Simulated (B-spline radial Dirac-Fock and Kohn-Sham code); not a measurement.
Neutral Cf. Method: Dirac partial waves in the static Dirac–Fock field with Furness–McCarthy exchange, no polarisation or absorption (computed with a radial B-spline solver).

A figure with this caption is to be made: «Differential cross section for elastic electron scattering and the Sherman function against angle at 145 eV and 26.0 keV, computed at the marked angles.» What will it show?

At 145 eV the cross section is 133 bohr²/sr at 0°, 1.6 at 90° and 6.1 at 180°, with minima near 32°, 60°, 120° and 150°; among the marked angles the Sherman function is largest in size at 60° (0.46), though it can peak far more sharply between them at a deep minimum; the integral is 23.5 bohr². At 26.0 keV the cross section is 752 bohr²/sr at 0°, 0.0022 at 90° and 0.0031 at 180°, with a minimum near 105°; among the marked angles the Sherman function is largest in size at 120° (−0.48), though it can peak far more sharply between them at a deep minimum; the integral is 2.37 bohr². The model is rough under about 200 eV.

The computed plot:

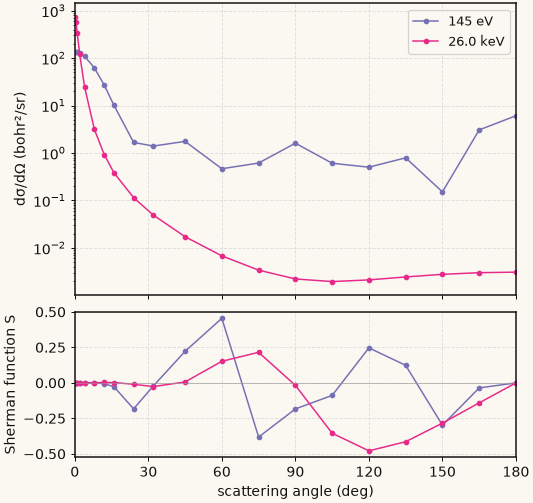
